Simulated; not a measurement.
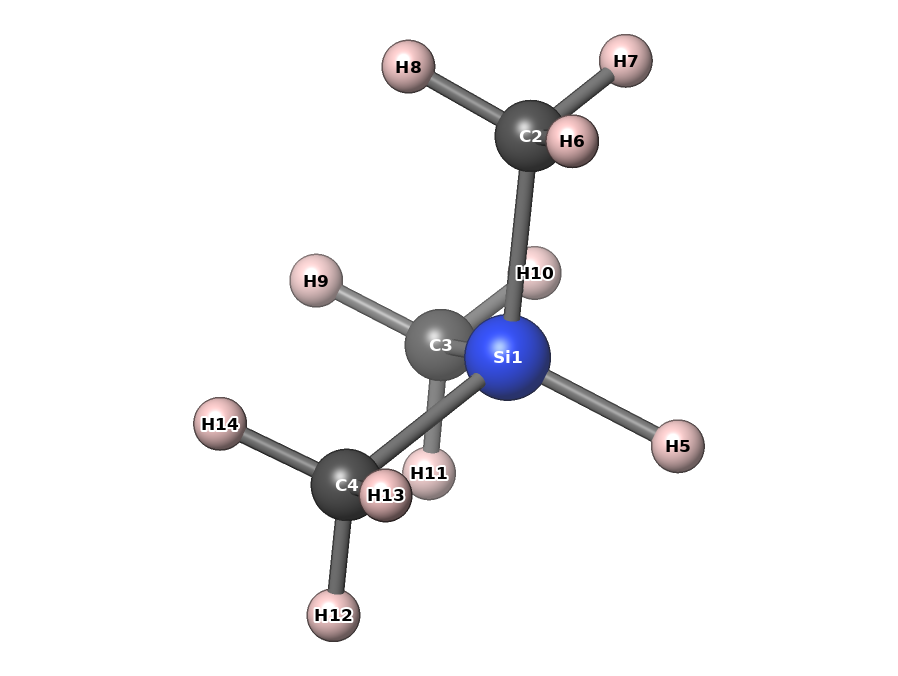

C3 lies behind Si1. The molecule seen a little off the Si1–C3 bond, Si1 in front. Atoms fade into the background with distance from the viewer. The computed structure is the end point of a PBE0-D4/def2-TZVP optimisation.

Question: What is the torsion angle C2–Si1–C3–H9? The sign is positive where the front bond must turn clockwise to cover the back bond.

Answer: −61°, synclinal (gauche). The bonds about Si1–C3 are staggered.

Timing: the PBE0-D4/def2-TZVP relaxation behind this (14 atoms in its input) took 22 s of wall time on 8 threads of Intel Xeon at 2.5 GHz. The host was shared, and the program was a development build.
